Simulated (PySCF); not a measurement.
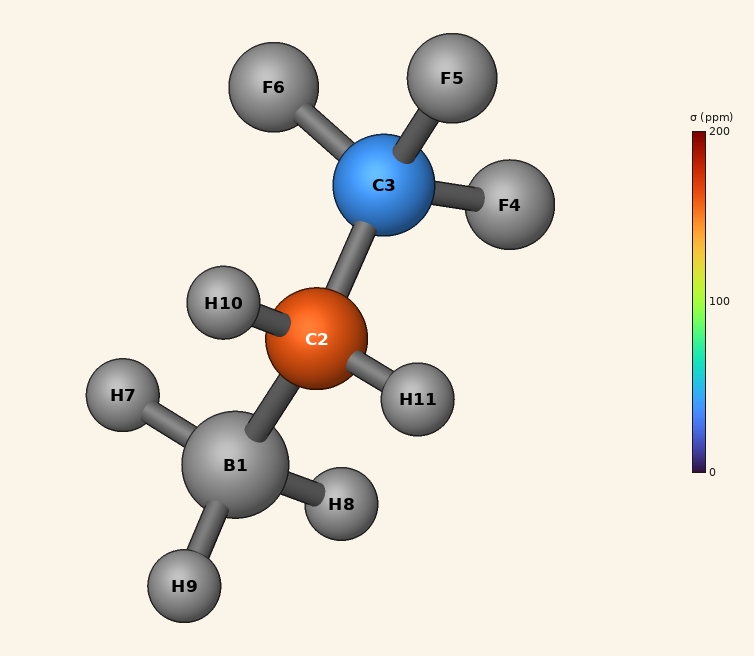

Atoms are coloured by their isotropic NMR shieldings (C only, the others grey). Charge −1, singlet. Computed geometry: GFN2-xTB optimisation. No frequency run is at hand to confirm it as a minimum. Properties computed with GIAO PBE0/pcSseg-1 NMR shielding, non-relativistic, gas phase (PySCF 2.14.0).

List the isotropic NMR shieldings of the C atoms.

| atom | σ (ppm) |
| --- | --- |
| C2 | 160.2 |
| C3 | 39.1 |

The geometry is semi-empirical. Around B such bond lengths and angles can be off by a tenth of an ångström or more and by several degrees, and values that hang on the shape move with them.

Cost: the PBE0/pcSseg-1 NMR shielding run behind this (11 atoms in its input) took 27 s of wall time on one thread (processor not recorded).
